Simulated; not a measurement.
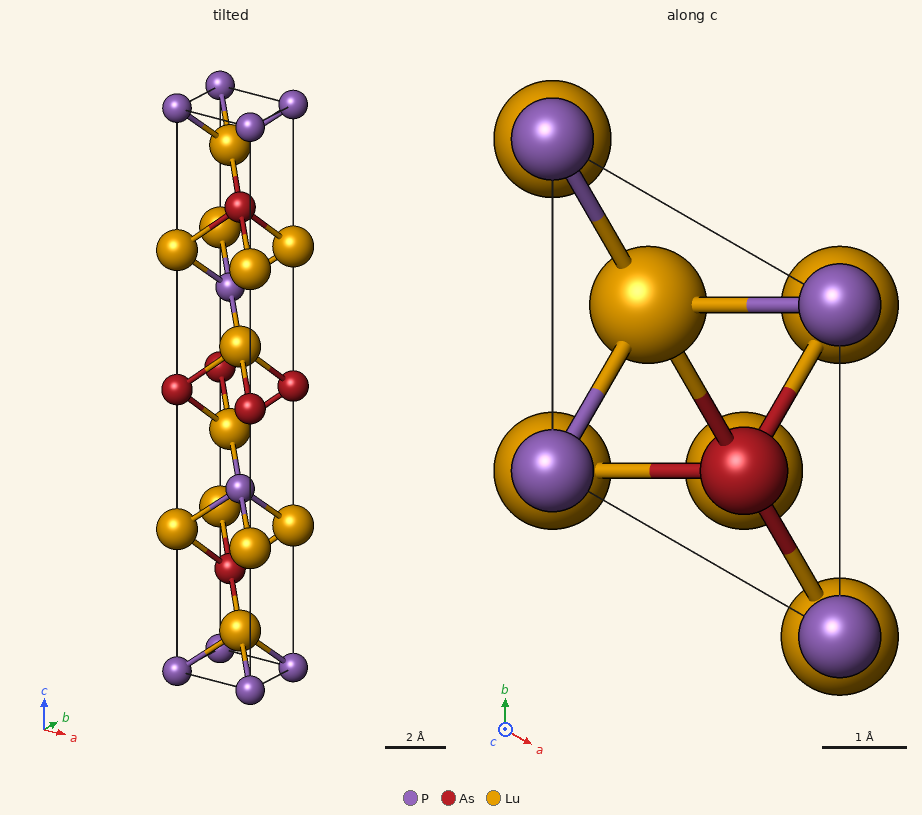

An orthographic ball-and-stick view of the structure, slightly off an axis and along the c axis. The box is the conventional unit cell; atoms on or close to its faces, edges and corners are drawn wherever they repeat.

Lu2AsP, space group R-3m (No. 166), a = 3.958 Å, b = 3.958 Å, c = 19.393 Å, α = 90.00°, β = 90.00°, γ = 120.00°. Provenance: a structure type filled with these elements by a generator (whether the compound takes this form wasn't checked). Earlier steps of the study may have refined or changed the cell and positions. The program was used for an electronic-structure calculation on it.

This one geometry was computed with an electronic-structure code (DFT, plane waves, PAW) at three levels of theory: PBE with spin-orbit coupling, PBE and r2SCAN. It was relaxed beforehand with r2SCAN.

Q: How does the band gap change with the level of theory?

A: All levels give a metal.

Q: Collect the results in a table.

A:
| level | cutoff (eV) | k-mesh of the run's cell | gap (eV) | pressure (GPa) |
| --- | --- | --- | --- | --- |
| PBE with spin-orbit coupling | 420 | 8×8×8 | metal | 0.2 |
| PBE | 420 | 8×8×8 | metal | 0.6 |
| r2SCAN | 500 | 8×8×8 | metal | 0.0 |

Gaps are taken on the k-mesh, the band path or extra points of each run.

Timing: 3 timed runs behind this (inputs of 4 atoms) needed 26 s to 3 min of wall time each, on 2 threads of Intel Xeon at 2.5 GHz (Skylake/Cascade Lake). Of these: PBE band structure, 26 s; r2SCAN single point, 41 s. Each time covers all that its run computed. The hosts were shared with other jobs. The program was a development build.
